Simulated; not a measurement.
**Electron scattering at the Σ5 (210) boundary in fcc Cu with Mn (substitutional)**

Wanted: what the Σ5 (210) boundary in fcc Cu with Mn (substitutional) costs an interconnect.

Method: plane-wave DFT, PBE, PAW files; relaxation of a bicrystal slab with its lowest layers held; PAW set soft_1, in the first sound run; inputs show where later runs differ.

### 1. The starting structure

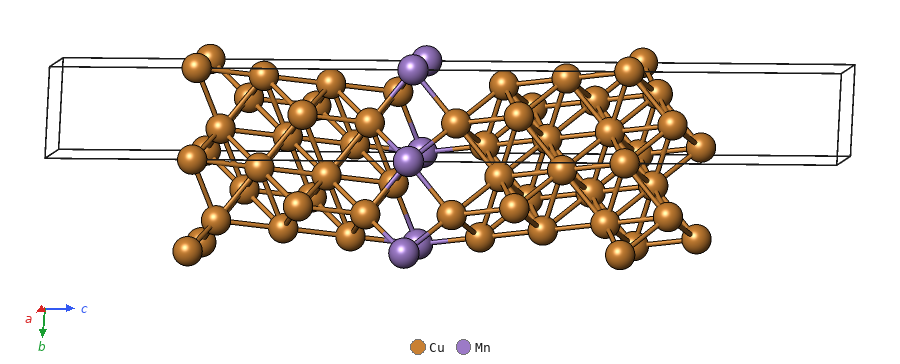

The starting structure, seen from the side, with the c axis across the page (copper orange, manganese light purple). 1×2×1 cells are drawn. Some periodic images of atoms are drawn too.

The cell holds 23 atoms: 22 Cu and 1 Mn. Its edges and angles: a = 4.427 Å, b = 3.615 Å, c = 29.592 Å, α = 90.0°, β = 90.0°, γ = 65.9°. It derives from Cu. built on the (2 1 0) plane; 2 overlapping atoms removed and the grains opened by 0 Å. Vacuum lies along c.

### 2. Relaxing the bicrystal

The boundary is built by mirroring the lower grain in the boundary plane and removing any atoms that overlap; then the Mn is put in at the boundary. A thin bicrystal slab is relaxed first, with the lowest layers held and the upper grain free to shift and open.

Input file input.yaml:

```yaml
crystal:
  lattice:
    - [4.4274037203, 0.0, 0.0]
    - [1.4758012401, 3.2999918941, 0.0]
    - [0.0, 0.0, 29.5915814808]
  atoms:
    - { symbol: Cu, position: [1.0e-10, 0.9999999999, 0.1689669747] }
    - { symbol: Cu, position: [0.6000000001, 0.6999999999, 0.1962831771] }
    - { symbol: Cu, position: [0.2000000001, 0.3999999999, 0.2235993796] }
    - { symbol: Cu, position: [0.8000000001, 0.0999999999, 0.250915582] }
    - { symbol: Cu, position: [0.4000000001, 0.7999999999, 0.2782317844] }
    - { symbol: Cu, position: [1.0e-10, 0.5, 0.3055479868] }
    - { symbol: Cu, position: [0.6000000001, 0.2, 0.3328641892] }
    - { symbol: Cu, position: [0.2, 0.9, 0.3601803916] }
    - { symbol: Cu, position: [0.8, 0.6, 0.3874965941] }
    - { symbol: Cu, position: [0.4, 0.3, 0.4148127965] }
    - { symbol: Mn, position: [0.0, 0.0, 0.4421289989] }
    - { symbol: Cu, position: [0.8, 0.6, 0.4967614037] }
    - { symbol: Cu, position: [0.2, 0.9, 0.5240776062] }
    - { symbol: Cu, position: [0.6000000001, 0.2, 0.5513938086] }
    - { symbol: Cu, position: [1.0e-10, 0.5, 0.578710011] }
    - { symbol: Cu, position: [0.4000000001, 0.7999999999, 0.6060262134] }
    - { symbol: Cu, position: [0.8000000001, 0.0999999999, 0.6333424158] }
    - { symbol: Cu, position: [0.2000000001, 0.3999999999, 0.6606586182] }
    - { symbol: Cu, position: [0.6000000001, 0.6999999999, 0.6879748207] }
    - { symbol: Cu, position: [1.0e-10, 0.9999999999, 0.7152910231] }
    - { symbol: Cu, position: [0.4000000002, 0.2999999999, 0.7426072255] }
    - { symbol: Cu, position: [0.8000000002, 0.5999999999, 0.7699234279] }
    - { symbol: Cu, position: [0.2000000002, 0.8999999999, 0.7972396303] }
kpoints:
  mp_grid: { grid: [7, 7, 1] }
hamiltonian:
  xc: pbe
  pseudopotentials: { kind: paw, paw: { folder: soft_1 } }
scf:
  occupations: { method: fermi_dirac, width: 0.1 }
relax:
  f_tol: 0.03
  max_steps: 80
  constraints: [{ sites: [0, 1, 2, 3] }]
```

The run is started by

```console
dft run input.yaml --threads 4 --pin off --max-ram 15360MiB --backend cpu --events-out ev --progress --plain --runs-dir out
```

Numbers of over 12 decimals in the logs are rounded to 6 here.

Log:

```text
Engine: dft, x86_64-unknown-linux-gnu
Pseudopotentials: kind: paw
Pseudopotential: Cu, paw, valence charge 19, recommended cutoff 420 eV (normal), soft_1/Cu.paw
Pseudopotential: Mn, paw, valence charge 15, recommended cutoff 420 eV (normal), soft_1/Mn.paw
Functional definition: PBE
  parameter kappa = 0.804
  parameter beta = 0.066725
  exchange = pbe_x(kappa = kappa, mu = beta*pi^2/3)
  correlation = pbe_c(beta = beta)
Crystal: 23 atoms, lattice volume = 432.345 Å³
Basis set: ecut = 420 eV, 8449 PW (Γ), exchange–correlation on 60×50×400 points (8 copies of the dense FFT grid, shifted against one another)
Bands: 260, of which v1, the nominal top of the filled ones, is band 217 counted from 1 (216 counted from 0)
Symmetry: 2 space group operations
Space group: Cm (ITA 8), of the structure as read, at distance tolerance 7.6e-5 Å
k-points: 16 of 49 (time reversal used)
Non-local potential: Cu, projectors of the file, l = 0: 3, l = 1: 2, l = 2: 3, l = 3: 1
Non-local potential: Mn, projectors of the file, l = 0: 3, l = 1: 2, l = 2: 3, l = 3: 1
PAW form: soft (Blöchl's): semilocal exchange-correlation on the pseudo side does not see the compensation charge
PAW one-centre angular grid: Cu, 590 points (default); XC on 64 Gauss nodes
PAW one-centre angular grid: Mn, 590 points (default); XC on 64 Gauss nodes
Initial density: superposition of atomic densities (neutral atoms: chi_scale 0, normalization atom)
Initial wavefunctions: pseudopotential atomic-orbital guess
Functional: x = pbe(κ = 0.804, μ = 0.219515), c = pbe(β = 0.066725)
SCF iter   1: F=—  HF=-149676.961928 eV  |F-HF|=—  |Δ(HF+E_count)|=         —  Δρ=2.81e-1  dr2=5.05e2  ethr=3.10e-3  ⟨swp⟩=5.9  Hψ=15244  notcnv=0  defer=103
preconditioner: auto → LDOS  [metal: Δε(μ)=0.022 eV  Ē_g=7.660 eV  σ=0.100 eV  W_gap=0.05  n_scr=142 (ndim 8)  ℏωp=28.2 eV  f_vac=0.322  D(μ)=16.17/eV (n_scr^D=130)  β→1.0]
SCF iter   2: F=—  HF=-149823.683260 eV  |F-HF|=—  |Δ(HF+E_count)|=    1.47e2  Δρ=4.70e-1  dr2=1.22e3  ethr=3.10e-3  ⟨swp⟩=4.0  Hψ=12748  notcnv=0  defer=426  recentre
SCF iter   3: F=—  HF=-149655.575635 eV  |F-HF|=—  |Δ(HF+E_count)|=    1.68e2  Δρ=1.63e-1  dr2=2.85e2  ethr=3.10e-3  ⟨swp⟩=4.0  Hψ=10880  notcnv=0  defer=442
SCF iter   4: F=—  HF=-149648.451261 eV  |F-HF|=—  |Δ(HF+E_count)|=    7.12e0  Δρ=1.02e-1  dr2=1.05e2  ethr=3.10e-3  ⟨swp⟩=2.8  Hψ=7826  notcnv=0  defer=401
SCF iter   5: F=—  HF=-149647.400045 eV  |F-HF|=—  |Δ(HF+E_count)|=    1.05e0  Δρ=6.67e-2  dr2=5.51e1  ethr=3.10e-3  ⟨swp⟩=2.1  Hψ=7110  notcnv=0  defer=411
SCF iter   6: F=—  HF=-149646.873302 eV  |F-HF|=—  |Δ(HF+E_count)|=   5.27e-1  Δρ=3.26e-2  dr2=1.24e1  ethr=3.10e-3  ⟨swp⟩=1.1  Hψ=4605  notcnv=0  defer=411
SCF iter   7: F=—  HF=-149646.751802 eV  |F-HF|=—  |Δ(HF+E_count)|=   1.21e-1  Δρ=9.14e-3  dr2=7.40e-1  ethr=2.87e-3  ⟨swp⟩=2.0  Hψ=4016  notcnv=0  defer=411
SCF iter   8: F=—  HF=-149646.762469 eV  |F-HF|=—  |Δ(HF+E_count)|=   1.07e-2  Δρ=1.08e-2  dr2=1.18e0  ethr=1.71e-4  ⟨swp⟩=2.0  Hψ=4796  notcnv=0  defer=421
SCF iter   9: F=—  HF=-149646.750345 eV  |F-HF|=—  |Δ(HF+E_count)|=   1.21e-2  Δρ=3.93e-3  dr2=1.97e-1  ethr=1.71e-4  ⟨swp⟩=1.6  Hψ=3847  notcnv=0  defer=421
SCF iter  10: F=—  HF=-149646.749257 eV  |F-HF|=—  |Δ(HF+E_count)|=   1.09e-3  Δρ=1.95e-3  dr2=4.15e-2  ethr=4.55e-5  ⟨swp⟩=1.6  Hψ=3823  notcnv=0  defer=421
SCF iter  11: F=—  HF=-149646.748744 eV  |F-HF|=—  |Δ(HF+E_count)|=   5.13e-4  Δρ=9.90e-4  dr2=9.74e-3  ethr=9.59e-6  ⟨swp⟩=2.0  Hψ=5125  notcnv=0  defer=421
SCF iter  12: F=—  HF=-149646.748321 eV  |F-HF|=—  |Δ(HF+E_count)|=   4.23e-4  Δρ=2.50e-4  dr2=4.41e-4  ethr=2.25e-6  ⟨swp⟩=1.4  Hψ=4607  notcnv=0  defer=421
SCF iter  13: F=—  HF=-149646.748358 eV  |F-HF|=—  |Δ(HF+E_count)|=   3.69e-5  Δρ=8.16e-5  dr2=4.36e-5  ethr=1.02e-7  ⟨swp⟩=2.0  Hψ=5101  notcnv=0  defer=421
SCF iter  14: F=-149646.748352 eV  HF=-149646.748366 eV  |F-HF|=1.36e-5  |Δ(HF+E_count)|=   7.80e-6  Δρ=5.41e-5  dr2=1.79e-5  ethr=5.20e-9  ⟨swp⟩=3.9  Hψ=12052  notcnv=0
SCF 1 converged in 14 iterations: F = -149646.748352 eV  dr2 = 1.79e-5
  greatest PAW one-centre occupation: 1.000 electrons in one spin orbital (limit 2), on the Mn atom at site 10 (counted from 0), in its partial waves of l = 0
relax step   1: F+E_penalty+E_count = -149646.74835222 eV  Δ(F+E_penalty+E_count) = +0.000e0 eV  max|allowed force component| = 6.042e-1 eV/Å  Δτ_max = 0.0000 Å  (14 SCF iters, dr2 threshold 2.25e-5 eV, accepted)
Initial density: handed on by an earlier stage of this run
Initial wavefunctions: those handed on with the density
iter 1 solved again at ethr=1.87e-3 eV; its pass at ethr=3.10e-3 eV (dr2=8.12e0 eV) is discarded
SCF iter   1: F=—  HF=-149647.482660 eV  |F-HF|=—  |Δ(HF+E_count)|=         —  Δρ=3.20e-2  dr2=7.99e0  ethr=1.87e-3  ⟨swp⟩=1.0  Hψ=15406  notcnv=0  defer=224
preconditioner: auto → LDOS  [metal: Δε(μ)=0.017 eV  Ē_g=8.376 eV  σ=0.100 eV  W_gap=0.04  n_scr=142 (ndim 8)  ℏωp=28.2 eV  f_vac=0.324  D(μ)=14.75/eV (n_scr^D=120)  β→1.0]
SCF iter   2: F=—  HF=-149647.560066 eV  |F-HF|=—  |Δ(HF+E_count)|=   7.74e-2  Δρ=3.19e-2  dr2=3.28e0  ethr=1.85e-3  ⟨swp⟩=2.2  Hψ=6163  notcnv=0  defer=225
SCF iter   3: F=—  HF=-149647.081314 eV  |F-HF|=—  |Δ(HF+E_count)|=   4.79e-1  Δρ=1.59e-2  dr2=2.10e0  ethr=7.58e-4  ⟨swp⟩=2.1  Hψ=7163  notcnv=0  defer=423
SCF iter   4: F=—  HF=-149646.992679 eV  |F-HF|=—  |Δ(HF+E_count)|=   8.86e-2  Δρ=5.42e-3  dr2=1.13e-1  ethr=4.85e-4  ⟨swp⟩=1.8  Hψ=4773  notcnv=0  defer=423
SCF iter   5: F=—  HF=-149646.983749 eV  |F-HF|=—  |Δ(HF+E_count)|=   8.93e-3  Δρ=3.24e-3  dr2=2.83e-2  ethr=2.60e-5  ⟨swp⟩=2.2  Hψ=6937  notcnv=0  defer=423
SCF iter   6: F=—  HF=-149646.979671 eV  |F-HF|=—  |Δ(HF+E_count)|=   4.08e-3  Δρ=8.94e-4  dr2=4.19e-3  ethr=6.53e-6  ⟨swp⟩=2.0  Hψ=6878  notcnv=0  defer=423
SCF iter   7: F=—  HF=-149646.979982 eV  |F-HF|=—  |Δ(HF+E_count)|=   3.11e-4  Δρ=7.45e-4  dr2=2.94e-3  ethr=9.68e-7  ⟨swp⟩=2.0  Hψ=5809  notcnv=0  defer=421
SCF iter   8: F=—  HF=-149646.979958 eV  |F-HF|=—  |Δ(HF+E_count)|=   2.43e-5  Δρ=3.61e-4  dr2=1.10e-3  ethr=6.78e-7  ⟨swp⟩=1.8  Hψ=4450  notcnv=0  defer=421
SCF iter   9: F=—  HF=-149646.979950 eV  |F-HF|=—  |Δ(HF+E_count)|=   8.26e-6  Δρ=1.28e-4  dr2=7.58e-5  ethr=2.54e-7  ⟨swp⟩=1.6  Hψ=4006  notcnv=0  defer=421
SCF iter  10: F=—  HF=-149646.979984 eV  |F-HF|=—  |Δ(HF+E_count)|=   3.46e-5  Δρ=8.75e-5  dr2=2.80e-5  ethr=5.27e-9  ⟨swp⟩=4.0  Hψ=13142  notcnv=0
SCF iter  11: F=-149646.979980 eV  HF=-149646.979987 eV  |F-HF|=6.57e-6  |Δ(HF+E_count)|=   2.52e-6  Δρ=3.79e-5  dr2=9.24e-6  ethr=5.27e-9  ⟨swp⟩=3.6  Hψ=11218  notcnv=0
SCF 2 converged in 11 iterations: F = -149646.979980 eV  dr2 = 9.24e-6
[...]
relax step  11: F+E_penalty+E_count = -149647.44134539 eV  Δ(F+E_penalty+E_count) = -6.333e-3 eV  max|allowed force component| = 6.136e-2 eV/Å  Δτ_max = 0.1940 Å  (14 SCF iters, accepted)
relax step  12: F+E_penalty+E_count = -149647.45375049 eV  Δ(F+E_penalty+E_count) = -1.241e-2 eV  max|allowed force component| = 1.053e-1 eV/Å  Δτ_max = 0.1909 Å  (13 SCF iters, accepted)
relax step  13: F+E_penalty+E_count = -149647.47940680 eV  Δ(F+E_penalty+E_count) = -2.566e-2 eV  max|allowed force component| = 1.594e-1 eV/Å  Δτ_max = 0.1913 Å  (10 SCF iters, dr2 threshold 1.11e-5 eV, accepted)
relax step  14: F+E_penalty+E_count = -149647.51021089 eV  Δ(F+E_penalty+E_count) = -3.080e-2 eV  max|allowed force component| = 2.594e-1 eV/Å  Δτ_max = 0.1927 Å  (9 SCF iters, dr2 threshold 2.54e-5 eV, accepted)
relax step  15: F+E_penalty+E_count = -149647.55293310 eV  Δ(F+E_penalty+E_count) = -4.272e-2 eV  max|allowed force component| = 2.195e-1 eV/Å  Δτ_max = 0.1970 Å  (9 SCF iters, dr2 threshold 6.73e-5 eV, accepted)
relax step  16: F+E_penalty+E_count = -149647.58171536 eV  Δ(F+E_penalty+E_count) = -2.878e-2 eV  max|allowed force component| = 2.230e-1 eV/Å  Δτ_max = 0.1911 Å  (10 SCF iters, dr2 threshold 3.45e-5 eV, accepted)
relax step  17: F+E_penalty+E_count = -149647.63251180 eV  Δ(F+E_penalty+E_count) = -5.080e-2 eV  max|allowed force component| = 9.343e-2 eV/Å  Δτ_max = 0.1764 Å  (9 SCF iters, dr2 threshold 3.56e-5 eV, accepted)
relax step  18: F+E_penalty+E_count = -149647.64336520 eV  Δ(F+E_penalty+E_count) = -1.085e-2 eV  max|allowed force component| = 7.750e-2 eV/Å  Δτ_max = 0.1825 Å  (11 SCF iters, dr2 threshold 1.53e-6 eV, accepted)
relax step  19: F+E_penalty+E_count = -149647.65055277 eV  Δ(F+E_penalty+E_count) = -7.188e-3 eV  max|allowed force component| = 6.440e-2 eV/Å  Δτ_max = 0.1054 Å  (11 SCF iters, dr2 threshold 1.05e-6 eV, accepted)
relax step  20: F+E_penalty+E_count = -149647.65464439 eV  Δ(F+E_penalty+E_count) = -4.092e-3 eV  max|allowed force component| = 4.088e-2 eV/Å  Δτ_max = 0.1053 Å  (10 SCF iters, dr2 threshold 2.85e-6 eV, accepted)
relax step  21: F+E_penalty+E_count = -149647.65692608 eV  Δ(F+E_penalty+E_count) = -2.282e-3 eV  max|allowed force component| = 6.927e-2 eV/Å  Δτ_max = 0.1487 Å  (13 SCF iters, accepted)
relax step  22: F+E_penalty+E_count = -149647.65836392 eV  Δ(F+E_penalty+E_count) = -1.438e-3 eV  max|allowed force component| = 7.154e-2 eV/Å  Δτ_max = 0.0580 Å  (9 SCF iters, dr2 threshold 1.93e-6 eV, accepted)
relax step  23: F+E_penalty+E_count = -149647.65903720 eV  Δ(F+E_penalty+E_count) = -6.733e-4 eV  max|allowed force component| = 1.785e-2 eV/Å  Δτ_max = 0.0207 Å  (6 SCF iters, dr2 threshold 5.12e-6 eV, accepted)
iter 1 solved again at ethr=6.07e-10 eV; its pass at ethr=3.10e-3 eV (dr2=2.63e-6 eV) is discarded
SCF iter   1: F=—  HF=-149647.659031 eV  |F-HF|=—  |Δ(HF+E_count)|=         —  Δρ=2.00e-5  dr2=2.62e-6  ethr=6.07e-10  ⟨swp⟩=1.1  Hψ=9700  notcnv=0  defer=428
preconditioner: auto → LDOS  [metal: Δε(μ)=0.028 eV  Ē_g=8.473 eV  σ=0.100 eV  W_gap=0.07  n_scr=142 (ndim 8)  ℏωp=28.2 eV  f_vac=0.333  D(μ)=14.51/eV (n_scr^D=120)  β→1.0]
SCF iter   2: F=—  HF=-149647.659040 eV  |F-HF|=—  |Δ(HF+E_count)|=   9.21e-6  Δρ=3.90e-5  dr2=4.06e-6  ethr=6.06e-10  ⟨swp⟩=2.4  Hψ=7259  notcnv=0  defer=428
SCF iter   3: F=—  HF=-149647.659040 eV  |F-HF|=—  |Δ(HF+E_count)|=   5.49e-7  Δρ=2.37e-5  dr2=1.64e-6  ethr=6.06e-10  ⟨swp⟩=2.0  Hψ=7149  notcnv=0  defer=428
SCF iter   4: F=—  HF=-149647.659040 eV  |F-HF|=—  |Δ(HF+E_count)|=   2.29e-7  Δρ=8.28e-6  dr2=2.66e-7  ethr=3.78e-10  ⟨swp⟩=2.0  Hψ=5402  notcnv=0  defer=428
SCF iter   5: F=-149647.659039 eV  HF=-149647.659040 eV  |F-HF|=5.81e-8  |Δ(HF+E_count)|=   2.85e-8  Δρ=3.62e-6  dr2=5.93e-8  ethr=2.31e-11  ⟨swp⟩=3.0  Hψ=15351  notcnv=0
SCF 24 converged in 5 iterations: F = -149647.659039 eV  dr2 = 5.93e-8
relax step  24: F+E_penalty+E_count = -149647.65903948 eV  Δ(F+E_penalty+E_count) = -2.275e-6 eV  max|allowed force component| = 1.773e-2 eV/Å  Δτ_max = 0.0000 Å  (5 SCF iters, accepted)
SCF converged after 5 iterations
Free energy (F): -149647.659039 eV
Harris-Foulkes:  -149647.659040 eV  (|F-HF|=5.81e-8)
Internal energy: -149647.196112 eV  (E = F + TS)
E sigma→0 (E₀):  -149647.427576 eV
Entropy (-TS):   -0.462928 eV (-20.127 meV/atom)
Fermi energy:    8.726475 eV
--- Per-component energies (eV) ---
  E_band       = -11536.501719
  E_kinetic    = 6068.995935
  E_local      = -797462.954113  (includes V_loc(G=0)·N_el)
  E_nonlocal   = 20056.323209
  E_hartree    = 389290.009742
  E_xc         = -1617.016293
  E_vxc        = -2085.756381  (∫ρ·V_xc dr)
  E_paw        = -41273.975283  (= ΣΔE_a)
  E_vpaw       = -16693.145593  (= ΣTr[D̂ρ^β])
  E_aug_tail   = 0.021985  (compensation charges beyond the density's cutoff)
  E_ewald      = 275291.398707
  E_smearing   = -0.462928  (= −TS)
  E_closure    = 0.000000  (closes the sum)
  Σ components = -149647.659039   (vs F -149647.659039, Δ=0.00e0)
--- Forces (eV/Å), atoms counted from 1 ---
  atom   1  Cu    -0.02095159     0.00936984     0.53936007
  atom   2  Cu     0.02930110    -0.01310385    -0.08327666
  atom   3  Cu    -0.00711339     0.00318120    -0.36264041
  atom   4  Cu    -0.00208811     0.00093383    -0.08840809
  atom   5  Cu     0.00045204    -0.00020216    -0.00183434
  atom   6  Cu    -0.00055359     0.00024757    -0.00296288
  atom   7  Cu     0.00024620    -0.00011010     0.00076589
  atom   8  Cu     0.00376577    -0.00168410    -0.00219301
  atom   9  Cu     0.00126864    -0.00056735    -0.00456375
  atom  10  Cu    -0.00023099     0.00010330    -0.00002527
  atom  11  Mn    -0.01229649     0.00549916    -0.00712687
  atom  12  Cu     0.01202548    -0.00537796     0.00378310
  atom  13  Cu     0.01074683    -0.00480613    -0.00544062
  atom  14  Cu    -0.00551897     0.00246816     0.00413003
  atom  15  Cu    -0.01411626     0.00631298     0.00251589
  atom  16  Cu     0.00401568    -0.00179587     0.01772555
  atom  17  Cu     0.00459611    -0.00205544    -0.00007575
  atom  18  Cu    -0.00227289     0.00101647     0.00356288
  atom  19  Cu     0.00269286    -0.00120428    -0.00551554
  atom  20  Cu    -0.00071187     0.00031836    -0.01050042
  atom  21  Cu     0.00111334    -0.00049790    -0.00205116
  atom  22  Cu    -0.00468964     0.00209727    -0.00022337
  atom  23  Cu     0.00039433    -0.00017635     0.00497584
  max |Σ_I F_I| component: 7.46e-5 eV/Å
--- Relaxed structure (24 steps of the walk, 24 accepted, 0 SCFs on fresh bases) ---
  F+E_penalty+E_count = -149647.65903948 eV   max|allowed force component| = 1.773e-2 eV/Å
  atoms:
    - { symbol: Cu, position: [9.999989725173464e-11, 1.000000, 0.1689669747] }
    - { symbol: Cu, position: [0.6000000001, 0.700000, 0.1962831771] }
    - { symbol: Cu, position: [0.2000000001, 0.400000, 0.223599] }
    - { symbol: Cu, position: [0.800000, 0.100000, 0.250916] }
    - { symbol: Cu, position: [0.402710, 0.798645, 0.278910] }
    - { symbol: Cu, position: [0.00381972, 0.498090, 0.306296] }
    - { symbol: Cu, position: [0.605874, 0.197063, 0.333683] }
    - { symbol: Cu, position: [0.205670, 0.897165, 0.361491] }
    - { symbol: Cu, position: [0.808803, 0.595598, 0.389283] }
    - { symbol: Cu, position: [0.408301, 0.295850, 0.417059] }
    - { symbol: Mn, position: [0.011914, -0.00595677, 0.443254] }
    - { symbol: Cu, position: [0.603605, 0.698198, 0.471114] }
    - { symbol: Cu, position: [-0.186328, 1.093164, 0.521035] }
    - { symbol: Cu, position: [0.209278, 0.395361, 0.500897] }
    - { symbol: Cu, position: [-0.568808, 0.784404, 0.560057] }
    - { symbol: Cu, position: [-0.178129, 1.089064, 0.599070] }
    - { symbol: Cu, position: [0.222471, 0.388764, 0.618285] }
    - { symbol: Cu, position: [-0.385546, 0.692773, 0.648488] }
    - { symbol: Cu, position: [0.020132, 0.989934, 0.677120] }
    - { symbol: Cu, position: [-0.585151, 1.292576, 0.703106] }
    - { symbol: Cu, position: [-0.177956, 0.588978, 0.732667] }
    - { symbol: Cu, position: [0.219408, 0.890296, 0.759075] }
    - { symbol: Cu, position: [-0.385051, 1.192526, 0.781660] }
```

It took 13 min on 4 threads of Intel Xeon 6975P-C (Granite Rapids), shared host; peak memory 3.1 GiB.

This run has no spin polarisation, although Mn can carry a moment.

The steps of the relaxation (22 of 24):

```
step  energy less that of the first step (eV)  largest force component (eV/Å)
   1                                   0.0000                          0.6042
   2                                  -0.2316                          0.4764
   3                                  -0.4222                          0.2435
   4                                  -0.5320                          0.2248
   5                                  -0.5810                          0.2144
   6                                  -0.6229                          0.0481
   8                                  -0.6659                          0.0579
   9                                  -0.6769                          0.1602
  10                                  -0.6867                          0.0509
  11                                  -0.6930                          0.0614
  12                                  -0.7054                          0.1053
  13                                  -0.7311                          0.1594
  14                                  -0.7619                          0.2594
  15                                  -0.8046                          0.2195
  16                                  -0.8334                          0.2230
  17                                  -0.8842                          0.0934
  19                                  -0.9022                          0.0644
  20                                  -0.9063                          0.0409
  21                                  -0.9086                          0.0693
  22                                  -0.9100                          0.0715
  23                                  -0.9107                          0.0179
  24                                  -0.9107                          0.0177
```

Forces are held to the 2 operations that the run works with; a distortion that breaks them can't arise in this run.

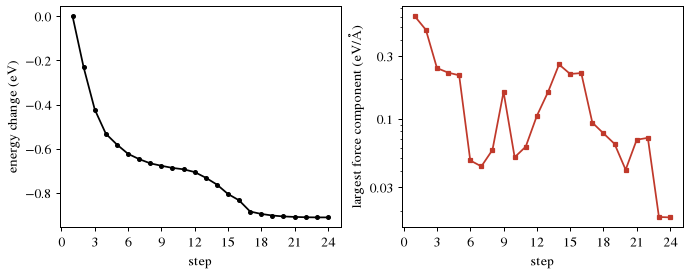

Energy and largest force along the relaxation.

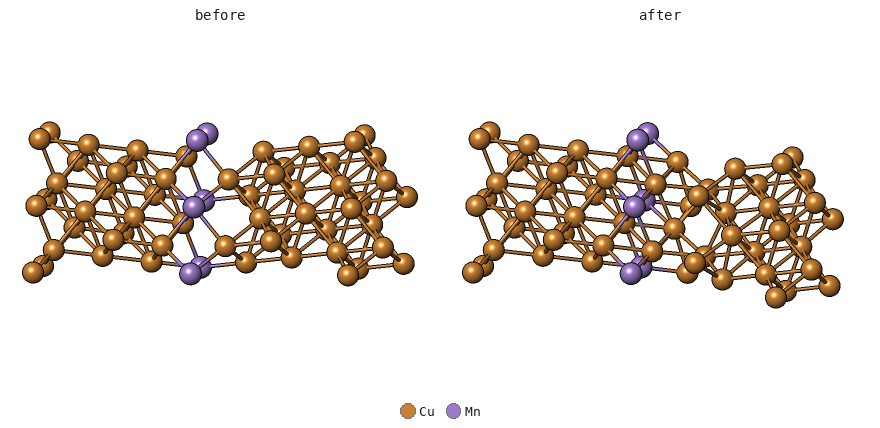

The structure before and after the relaxation, drawn at the same scale.

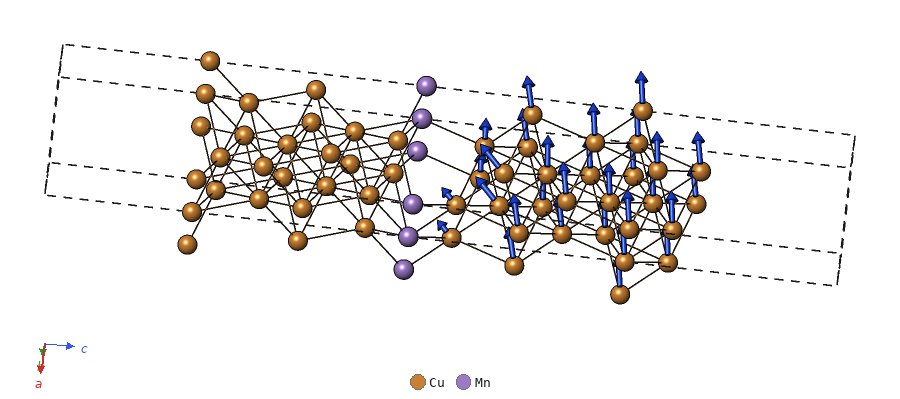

Displacements in the relaxation, scaled; the longest in the cell stands for 2.41 Å. 1×2×1 cells are drawn. Some periodic images of atoms are drawn too.

The atoms that moved most (Å):

| atom | dx | dy | dz | length |
| --- | --- | --- | --- | --- |
| Cu23 | -2.159 | 0.965 | -0.461 | 2.409 |
| Cu18 | -2.160 | 0.966 | -0.360 | 2.394 |
| Cu20 | -2.159 | 0.965 | -0.361 | 2.392 |
| Cu17 | -2.131 | 0.953 | -0.446 | 2.376 |
| Cu22 | -2.142 | 0.958 | -0.321 | 2.368 |
| Cu19 | -2.139 | 0.957 | -0.321 | 2.366 |
| Cu15 | -2.099 | 0.939 | -0.552 | 2.364 |
| Cu21 | -2.132 | 0.954 | -0.294 | 2.354 |

Numbers from this step:

| Item | Value |
| --- | --- |
| free energy | -149647.6590 eV |
| energy at zero smearing | -149647.4276 eV |
| Fermi energy | 8.726 eV |

The largest force component on a free atom ends at 0.018 eV/Å, under the tolerance of 0.03, after 24 steps.

[end of part 1 of 2]

[Logs are printed without paths, hosts, clocks, repeated set-up lines and the standing remarks that a program may print on its own settings, such as how far it seeks lower states.]

[Hosts, paths, dates, database ids (printed as entryN), source tags and the programs' standing remarks are cut or masked in the printed files.]
